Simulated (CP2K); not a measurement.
# C3H4F2Se (SMILES FCC1[Se]C1F) at GFN1-xTB

What is the energy difference between two shapes of C3H4F2Se at GFN1-xTB? 

The results are computed with CP2K 2026.2.

2 further runs of the same task are left out: 2 set aside as unsound or not needed.

## 1. The structure to begin with

C3H4F2Se: 10 atoms, total charge 0, spin state singlet. As SMILES, `FCC1[Se]C1F`. The shape comes from a force field and isn't a relaxed structure. This is one conformer, not always the lowest.

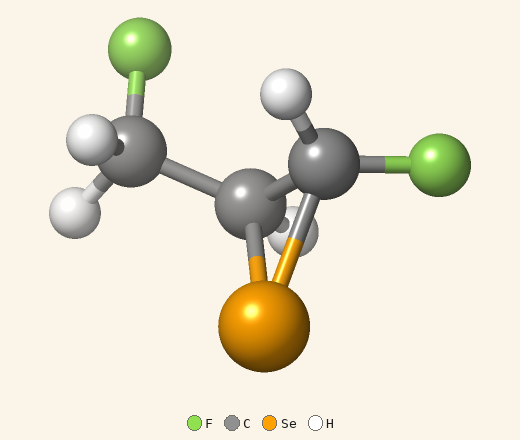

Viewed from a chosen angle; fluorine green, carbon grey, selenium orange, hydrogen white.

## 2. Energy and gradient at GFN1-xTB

Input file molecule.xyz:

```xyz
10

F     -1.046700    -1.677100     0.786000
C     -0.322500    -0.535600     1.088500
C      0.512100    -0.156800    -0.125100
Se     1.215600     1.734000    -0.087300
C     -0.127100     0.638900    -1.160200
F      0.331700     0.407700    -2.422300
H     -0.954600     0.307500     1.400100
H      0.379400    -0.773300     1.937000
H      1.299800    -0.874400    -0.433500
H     -1.204700     0.878000    -0.980400
```

Input file molecule.inp:

```
&GLOBAL
    PROJECT_NAME molecule
    RUN_TYPE ENERGY_FORCE
    PRINT_LEVEL MEDIUM
&END
&FORCE_EVAL
    METHOD Quickstep
    &DFT
        CHARGE 0
        MULTIPLICITY 1
        &QS
            METHOD XTB
            EPS_DEFAULT 1.0E-10
            &XTB
                GFN_TYPE 1
                CHECK_ATOMIC_CHARGES F
            &END
        &END
        ! no periodic images
        &POISSON
            PERIODIC NONE
            POISSON_SOLVER ANALYTIC
        &END
        &SCF
            SCF_GUESS ATOMIC
            EPS_SCF 1.0E-06
            MAX_SCF 30
            &OT ON
                MINIMIZER DIIS
                PRECONDITIONER FULL_ALL
            &END
            &OUTER_SCF
                EPS_SCF 1.0E-06
                MAX_SCF 5
            &END
        &END
        ! extra output
        &PRINT
            &MOMENTS
                PERIODIC F
                REFERENCE COM
                MAX_MOMENT 1
            &END
            &MO_CUBES
                NLUMO 1
                NHOMO -1
                WRITE_CUBE F
            &END
            &HIRSHFELD OFF
            &END
        &END
    &END
    &SUBSYS
        ! box in angstrom
        &CELL
            ABC [angstrom] 18.5 19.4 20.4
            PERIODIC NONE
        &END
        &TOPOLOGY
            COORD_FILE_NAME molecule.xyz
            COORD_FILE_FORMAT XYZ
            &CENTER_COORDINATES
            &END
        &END
    &END
    ! extra output
    &PRINT
        &FORCES ON
        &END
    &END
&END
```

Started as:

```
$ OMP_NUM_THREADS=1 cp2k.psmp -i molecule.inp > molecule.out 2>&1
```

Output:

```text
CP2K| version string:                                       CP2K version 2026.2
[...]
 GLOBAL| Method name                                                        CP2K
[...]
 GLOBAL| Run type                                                   ENERGY_FORCE
[...]
                             - Atoms:                                         10
[...]
                             - Spherical basis functions:                     37
[...]
 Number of electrons:                                                         36
[...]
     1 OT DIIS     0.15E+00    0.0     0.05793346       -22.0002419407 -2.20E+01
[...]
    11 OT DIIS     0.15E+00    0.0     0.00000063       -22.0941848310 -1.25E-10
  *** SCF run converged in    11 steps ***
[...]
 TB_DIPOLE| Moment [Debye]          0.47596677       1.79039801       1.89210792
 TB_DIPOLE| Derivative [a.u.]       0.00000000       0.00000000       0.00000000
[...]
 ENERGY| Total FORCE_EVAL ( QS ) energy [hartree]            -22.094184831054505
 FORCES| Atomic forces [hartree/bohr]
 FORCES|   Atom     x               y               z               |f|
 FORCES|      1  2.88546894E-03  1.49947694E-02  6.36039110E-03   1.65415723E-02
 FORCES|      2  2.55054011E-02 -6.36507613E-03  3.35776966E-03   2.65012131E-02
 FORCES|      3  1.69208953E-02  3.58645735E-03  8.18288267E-03   1.91347575E-02
 FORCES|      4 -2.62270670E-02 -2.76685735E-02 -1.10103237E-02   3.96816863E-02
 FORCES|      5  1.38317630E-02  1.40822079E-02  9.70473004E-03   2.19956367E-02
 FORCES|      6 -1.90016321E-02  3.89565450E-03  1.26410428E-02   2.31524105E-02
 FORCES|      7 -5.41412030E-03 -8.22128375E-03 -3.75204391E-03   1.05347064E-02
 FORCES|      8 -1.35662783E-02 -8.30725681E-04 -1.09991400E-02   1.74847102E-02
 FORCES|      9 -1.46104223E-02  7.82720442E-03  4.18602440E-03   1.70953903E-02
 FORCES|     10  1.96759916E-02 -1.30063451E-03 -1.86713331E-02   2.71561223E-02
 FORCES| Sum     1.80411242E-16  6.61363325E-17  2.60208521E-16
 FORCES| Total atomic force                                       3.23466699E-16
[...]
```

Wall time 0.32 s (1 thread of Arm Neoverse V2, shared host).

## 3. The distorted shape at the same level

Input file molecule.xyz:

```xyz
10

F     -1.123705    -1.788318     0.951392
C     -0.311991    -0.489148     1.134572
C      0.546080    -0.188674    -0.243386
Se     1.098430     1.731307    -0.000001
C     -0.164976     0.827318    -1.189485
F      0.302696     0.582755    -2.385482
H     -1.077599     0.331794     1.429183
H      0.408321    -0.674749     1.954918
H      1.315145    -0.826201    -0.581918
H     -1.181743     1.011444    -0.969305
```

Input file qs.inp:

```
&global
  project qs
  run_type ENERGY_FORCE
  print_level MEDIUM
&end global
&force_eval
  method Quickstep
  &dft
    &qs
      method XTB
      eps_default 1.0E-10
      &xtb
        gfn_type 1
        check_atomic_charges F
      &end xtb
    &end qs
    &poisson
      periodic NONE
      poisson_solver ANALYTIC
    &end poisson
    &scf
      scf_guess ATOMIC
      eps_scf 1.0E-06
      max_scf 30
      &ot
        minimizer DIIS
        preconditioner FULL_ALL
      &end ot
      &outer_scf
        eps_scf 1.0E-06
        max_scf 5
      &end outer_scf
    &end scf
    &print
      &moments
        periodic F
        reference COM
        max_moment 1
      &end moments
      &mo_cubes
        nlumo 1
        nhomo -1
        write_cube F
      &end mo_cubes
      &hirshfeld OFF
      &end hirshfeld
    &end print
  &end dft
  &subsys
    &cell
      abc 18.5 19.5 20.3
      periodic NONE
    &end cell
    &topology
      coord_file_name molecule.xyz
      coord_file_format XYZ
      &center_coordinates
      &end center_coordinates
    &end topology
  &end subsys
  &print
    &forces ON
    &end forces
  &end print
&end force_eval
```

Started as:

```
$ OMP_NUM_THREADS=1 cp2k.psmp qs.inp > qs.out
```

Output:

```text
CP2K| version string:                                       CP2K version 2026.2
[...]
 GLOBAL| Method name                                                        CP2K
[...]
 GLOBAL| Run type                                                   ENERGY_FORCE
[...]
                             - Atoms:                                         10
[...]
                             - Spherical basis functions:                     37
[...]
 Number of electrons:                                                         36
[...]
     1 OT DIIS     0.15E+00    0.0     0.06151883       -21.9571834380 -2.20E+01
[...]
    11 OT DIIS     0.15E+00    0.0     0.00000093       -22.0592409262 -2.18E-10
  *** SCF run converged in    11 steps ***
[...]
 TB_DIPOLE| Moment [Debye]          0.92417048       2.51934304       1.26194373
 TB_DIPOLE| Derivative [a.u.]       0.00000000       0.00000000       0.00000000
[...]
 ENERGY| Total FORCE_EVAL ( QS ) energy [hartree]            -22.059240926266170
 FORCES| Atomic forces [hartree/bohr]
 FORCES|   Atom     x               y               z               |f|
 FORCES|      1  3.70026132E-02  5.99366771E-02  8.95147157E-03   7.10051229E-02
 FORCES|      2 -8.37580594E-03 -3.00467967E-02 -3.98370061E-02   5.05959600E-02
 FORCES|      3 -6.89337524E-02  5.95354635E-02  5.79686723E-02   1.07966201E-01
 FORCES|      4 -4.36421493E-03 -1.56045266E-02 -9.39716017E-03   1.87311036E-02
 FORCES|      5  5.40971800E-02 -4.14409395E-02  6.00338841E-02   9.08180797E-02
 FORCES|      6 -8.96555008E-03  9.29283523E-03 -3.58398814E-02   3.80950781E-02
 FORCES|      7  2.54495577E-02 -2.87242348E-02 -1.60245831E-02   4.15878457E-02
 FORCES|      8 -1.19636336E-02 -2.64557469E-03 -7.44336941E-03   1.43363643E-02
 FORCES|      9  4.23484984E-03 -1.26389297E-02 -4.51632817E-03   1.40738664E-02
 FORCES|     10 -1.81812438E-02  2.33602618E-03 -1.38956996E-02   2.30022850E-02
 FORCES| Sum     1.73472348E-17 -6.85215773E-17 -3.93782229E-16
 FORCES| Total atomic force                                       4.00075714E-16
[...]
```

Run time: 0.32 s. Hardware: 1 thread of Arm Neoverse V2, shared host.

## 4. Summary of results

At GFN1-xTB:

| quantity | value |
| --- | --- |
| first shape: total energy | -22.09418 Eh |
| first shape: dipole moment (from atomic charges alone) | 2.65 D |
| first shape: HOMO energy | -10.89 eV |
| first shape: dispersion energy | -8.93 kJ/mol |
| first shape: largest force on an atom | 2.041 eV/Å |
| distorted shape: total energy | -22.05924 Eh |
| distorted shape: dipole moment (from atomic charges alone) | 2.97 D |
| distorted shape: HOMO energy | -11.12 eV |
| distorted shape: dispersion energy | -8.85 kJ/mol |
| distorted shape: largest force on an atom | 5.552 eV/Å |
| energy change with the atoms displaced | 0.951 eV |

With the atoms displaced the energy rises by 0.95 eV (91.7 kJ/mol). The first shape isn't relaxed at this level, so the change isn't measured from a minimum. The largest force (first shape) is 2.04 eV/Å: the shape isn't a stationary point for this species at this level. The dipole (first shape) comes from point charges on the atoms alone, without atomic dipoles, so it is partial. The dipole (distorted shape) comes from point charges on the atoms alone, without atomic dipoles, so it is partial.
